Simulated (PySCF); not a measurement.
```json
{"atom": "Si", "x (Å)": "1.9817", "y (Å)": "-0.4025", "z (Å)": "0.3036"}
{"atom": "H", "x (Å)": "3.4187", "y (Å)": "-0.6915", "z (Å)": "0.5214"}
{"atom": "S", "x (Å)": "0.9274", "y (Å)": "-1.5105", "z (Å)": "1.8087"}
{"atom": "Si", "x (Å)": "-1.1174", "y (Å)": "-1.0169", "z (Å)": "1.3847"}
{"atom": "H", "x (Å)": "-1.9258", "y (Å)": "-1.7526", "z (Å)": "2.3848"}
{"atom": "S", "x (Å)": "-1.5481", "y (Å)": "1.0620", "z (Å)": "1.6972"}
{"atom": "Si", "x (Å)": "-0.3316", "y (Å)": "2.0053", "z (Å)": "0.2021"}
{"atom": "H", "x (Å)": "-0.5683", "y (Å)": "3.4608", "z (Å)": "0.3454"}
{"atom": "S", "x (Å)": "1.7685", "y (Å)": "1.7200", "z (Å)": "0.5321"}
{"atom": "S", "x (Å)": "-0.9350", "y (Å)": "1.5079", "z (Å)": "-1.7958"}
{"atom": "Si", "x (Å)": "-0.5388", "y (Å)": "-0.5988", "z (Å)": "-1.8785"}
{"atom": "H", "x (Å)": "-0.9271", "y (Å)": "-1.0310", "z (Å)": "-3.2414"}
{"atom": "S", "x (Å)": "1.5458", "y (Å)": "-1.0686", "z (Å)": "-1.6889"}
{"atom": "S", "x (Å)": "-1.7695", "y (Å)": "-1.7275", "z (Å)": "-0.5320"}
```

Geometry: PBE0-D3(BJ)/def2-SVP.

Computed with PBE0/pcSseg-1, SCF density, gas phase, non-relativistic in PySCF 2.14.0.

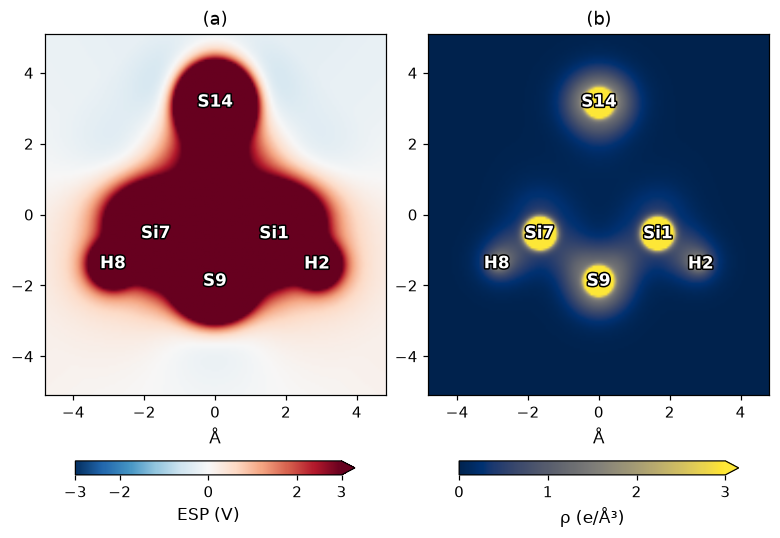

H4S6Si4. (a) electrostatic potential; (b) electron density on the plane of atoms Si1, S9 and Si7.

Question: Interpret the plot.

Answer: Atoms in the plane: Si, H and S. Si–S (2.14 Å): the density is about 0.82 e/Å³ at the midpoint. Si–H (1.48 Å): ρ is about 0.83 e/Å³ halfway. Outside the dense part of the molecule the potential is most negative (−0.5 V) near S9 and S14.

The PBE0/pcSseg-1 NMR shielding run behind this (14 atoms in its input) needed 57 s of wall time on 2 threads of Intel Xeon Platinum 8581C, with a peak memory of 2.4 GiB. The host was shared with other jobs, which can slow a run.
